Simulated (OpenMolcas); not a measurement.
Excited-state calculation of CF3 (charge −1)

- system: CF3, charge −1
- method: CASPT2/ANO-S-VDZ (OpenMolcas 26.06)

The run did not end well. The geometry comes from this level: PBE0-D4/def2-TZVPD.

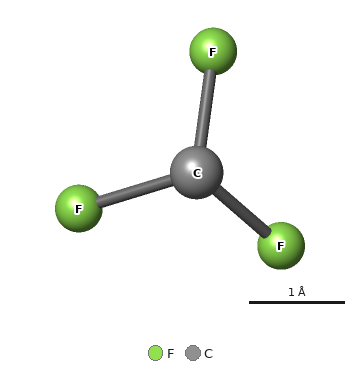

Figure 1. The input geometry (ball-and-stick view, seen on its broad side).

Input file:
```
&GATEWAY
 Coord = geom.xyz
 Basis = ANO-S-VDZ
 Group = NoSym

&SEWARD

&RASSCF
 FileOrb = $CurrDir/step2.RasOrb
 Spin = 1
 Nactel = 6 0 0
 Inactive = 14
 Ras2 = 5
 CIRoot = 3 3 1
 OrbListing = Nothing
 OrbAppear = Compact

&CASPT2
 Multistate = all
```

File geom.xyz:
```
4

F     -1.222100     0.038800     0.331900
C     -0.066700    -0.100500    -0.481500
F      0.670200    -1.034400     0.293700
F      0.618700     1.096100    -0.144200
```

Run on 1 thread of Arm Neoverse V1, 24 GiB of memory available, shared host.

Launched with:
```bash
export MOLCAS_MEM=2
pymolcas step18.input > step18.log
```

Log:
```
--- Start Module: gateway ---

                                              &GATEWAY

                       available to each process: 2.0 MB of memory, 1 thread

---------------------------------------------------------------------------------------------
  Nr.	 Label		Type		Offset		Length	   Atime	  Address
---------------------------------------------------------------------------------------------
  1	FILETABL    	CHAR	-92166710481672	       26929           5	[0xaaaab8f98060]
  2	DBSC        	CHAR	    -238785368	     1456001          58	[0xfe7de6c7c010]
---------------------------------------------------------------------------------------------
Maximal available memory for Molcas = 517070
 ?mma_allo_?D: error: out-of-memory
 label: Shells
  available (kB):          517
  required  (kB):          792

--- Stop Module: gateway /rc=-6 ---

.########################.
.# Non-zero return code #.
.########################.

    Timing: Wall=0.04 User=0.04 System=0.00
```

What the run reported:

| quantity | value |
| --- | --- |
| outcome | ended with an error |
| peak memory | 0.087 GiB |

What went wrong:

Some settings of this run were drawn to be unusual or wrong (mem set to 2 (from default)). The run ended with an error.

Time and hardware: the OpenMolcas run behind this (4 atoms in its input) lasted 0.28 s of wall time on one thread of Arm Neoverse V1. The machine was shared, so the time is rough.
